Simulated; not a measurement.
# CH3F2Ge (charge +1): what the fields show

The calculation's input:

```
basis:
  gaussian:
    orbitals: def2-TZVPD
crystal:
  periodic: [false, false, false]
  atoms:
    - {symbol: C, position_ang: [0.006868, 0.472132, -0.732509]}
    - {symbol: F, position_ang: [-0.979419, -0.043327, 0.222245]}
    - {symbol: F, position_ang: [0.852740, -1.160990, 1.751431]}
    - {symbol: Ge, position_ang: [-0.849641, -1.143840, 1.954564]}
    - {symbol: H, position_ang: [-0.263591, 0.019022, -1.691530]}
    - {symbol: H, position_ang: [-0.129027, 1.558218, -0.721725]}
    - {symbol: H, position_ang: [0.989361, 0.155735, -0.366686]}
output: {forces: true, orbitals: {seedname: orbitals}}
total_charge: 1
hamiltonian:
  xc: pbe0
```

Run with:

```sh
dft run input.yaml --threads 2 --pin off --max-ram 4350MiB --events-out events.jsonl --progress --plain --runs-dir runs
```

Geometry: PBE0-D3(BJ)/def2-SVP.

Level of theory: isolated molecule in a Gaussian basis; Kohn-Sham density functional theory, functional PBE0.

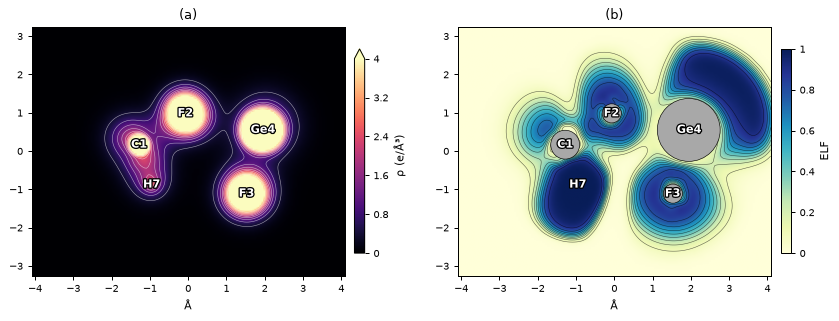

Figure 1. (a) electron density; (b) ELF on the plane of atoms C1, F2 and Ge4. Grey discs cover the atomic cores in the ELF map.

Question: What do the fields say about this system?

Answer: The section cuts through C, F, Ge and H sites.
C–F (1.47 Å): ρ is about 1.6 e/Å³ halfway, with its minimum of 1.2 e/Å³ about 0.5 Å from C; the ELF peaks at about 0.85 between the atoms: a shared but strongly polarised pair.
Ge–F (1.71 Å): ρ at the midpoint is about 1 e/Å³; the ELF peaks at about 0.85 in the valence shell of F, 0.6 Å from its nucleus, and is about 0.20 at the midpoint.
C–H (1.10 Å): ρ is about 2.1 e/Å³ halfway; the ELF climbs to about 1 towards the hydrogen, as it does in any bond to H: a covalent bond by its length.
The ELF also peaks beside F3 and F2, away from the bonds: lone-pair regions.

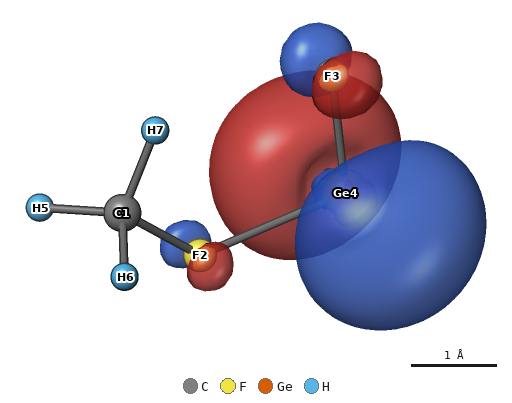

Figure 2. One frontier orbital at ±0.15 Å⁻³ᐟ² (red and blue are the two phases), seen at a tilt.

Question: Which orbital is it: HOMO or LUMO?

Answer: The LUMO, at −8.51 eV. By Hirshfeld shares it lies mainly on Ge4 (about 90 %) and F3 (about 5 %).

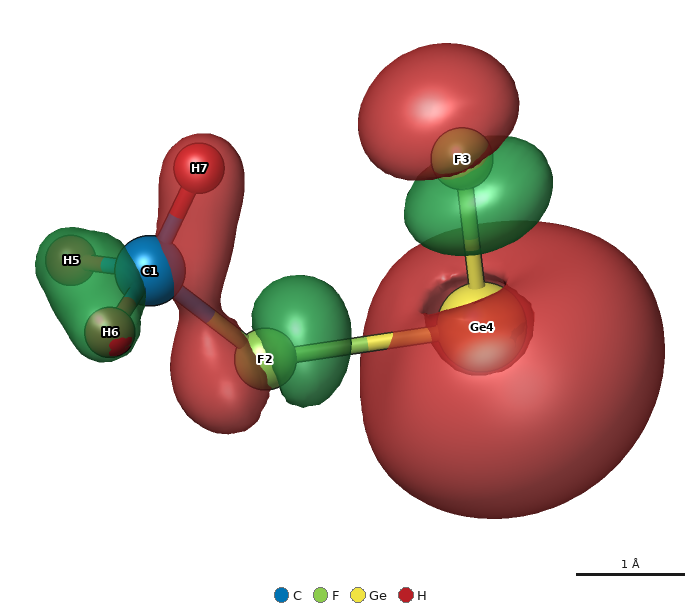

Figure 3. The HOMO at ±0.1 Å⁻³ᐟ² (green and red are the two phases), seen at a tilt.

Question: Describe this orbital and give its energy.

Answer: It lies mainly on Ge4 (about 65 %), F3 (about 20 %) and F2 (about 10 %). Its energy is −15.76 eV.

Cost: the run behind this (7 atoms in its input) took 6 s on 2 threads of Arm Neoverse V1. The host was shared, so the time is rough. The program was a development build.
